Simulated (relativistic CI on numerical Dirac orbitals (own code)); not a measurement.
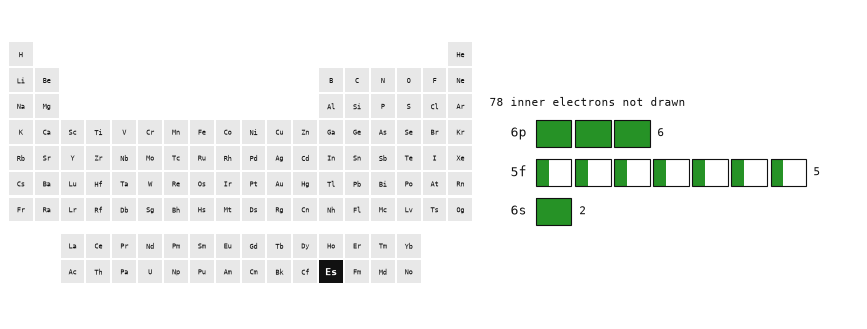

**Figure 1.** Left, the place of einsteinium in the periodic table; right, the outer shells of the leading configuration of the lowest level: a box for each of the 2l + 1 orbitals, shaded by the share of the shell that is filled, with the electron count at the right.

**Relativistic CI calculation, with input and output: Es⁸⁺**

Es⁸⁺. Computed at this level: Dirac-Coulomb-Breit CI, KLI orbitals of one mean potential, model QED (radiative potential, 1s self-energy scaled to tabulated hydrogen-like ionisation energies) (relativistic CI on numerical Dirac orbitals, in-house).

### Summary

| quantity | value |
| --- | --- |
| outcome | converged |
| lowest level | 5f⁵ 6s² ⁶H°₅/₂ |
| first excited level | 5f⁵ 6s² ⁶H°₇/₂, 8,427 cm⁻¹ |
| levels computed | 2768 |
| SCF iterations | 10 |
| hardware | 1 CPU thread, shared host |
| wall time | 1.3 s |

### Notes

Limits: configurations can be misplaced by up to about 7 % of their energy; low levels that differ in the count of f electrons can be misplaced by several ten thousand cm⁻¹; only a limited list of configurations is included, so lower levels can be missing.

### The input
```
atom Es  Z=99  charge=8  electrons=91
nucleus A=252  rms_radius_fm=5.8505
hamiltonian dirac-coulomb  breit=on  qed=on  c_scale=1
orbitals kli  potential=mean
slater_scale 1
correlation none
mixing on
configurations
  [Rn] 5f5
  [Rn] 5f4 6d
  [Xe] 4f14 5d10 5f7 6p6
  [Rn] 5f4 7s
  [Rn] 5f4 7p
  [Rn] 5f3 7s2
  [Rn] 5f4 8s
  [Xe] 4f14 5d10 5f5 6p6 7s2
end
```

The program writes its results to a structured record and prints no log; tables and figures of this report are taken from that record.

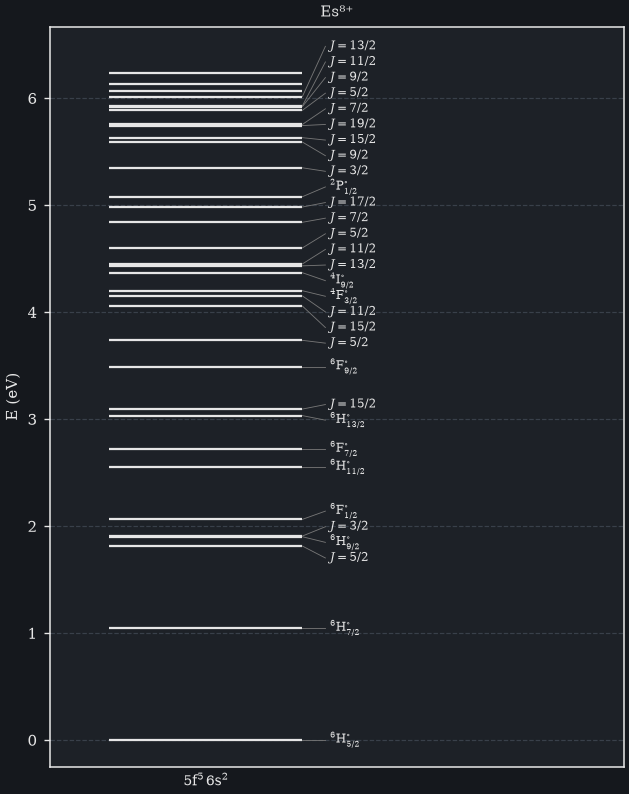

**Figure 2.** Level diagram of Es⁸⁺. The lowest level is 5f⁵ 6s² ⁶H°₅/₂. The first excited level, 5f⁵ 6s² ⁶H°₇/₂, lies at 1.04 eV. All levels drawn have odd parity, so no electric dipole line joins them. The levels are in intermediate coupling, nearer jj (mean leading weight 51 % in LS and 61 % in jj).

```csv
Configuration,Level,E (eV),LS purity (%)
5f⁵ 6s²,⁶H°₅/₂,0,57
5f⁵ 6s²,⁶H°₇/₂,1.045,75
5f⁵ 6s²,"J = 5/2 (odd, mixed)",1.812,37
5f⁵ 6s²,⁶H°₉/₂,1.899,81
5f⁵ 6s²,[(5f₅/₂)⁴ 5f₇/₂] J = 3/2,1.905,61
5f⁵ 6s²,⁶F°₁/₂,2.061,76
5f⁵ 6s²,⁶H°₁₁/₂,2.550,73
5f⁵ 6s²,⁶F°₇/₂,2.719,60
5f⁵ 6s²,⁶H°₁₃/₂,3.031,56
5f⁵ 6s²,[(5f₅/₂)⁴ 5f₇/₂] J = 15/2,3.092,23
5f⁵ 6s²,⁶F°₉/₂,3.490,66
5f⁵ 6s²,[(5f₅/₂)³ (5f₇/₂)²] J = 5/2,3.735,43
5f⁵ 6s²,[(5f₅/₂)³ (5f₇/₂)²] J = 15/2,4.055,37
5f⁵ 6s²,"J = 11/2 (odd, mixed)",4.150,53
5f⁵ 6s²,⁴F°₃/₂,4.199,68
5f⁵ 6s²,⁴I°₉/₂,4.367,58
5f⁵ 6s²,"J = 13/2 (odd, mixed)",4.431,45
5f⁵ 6s²,"J = 11/2 (odd, mixed)",4.449,46
```
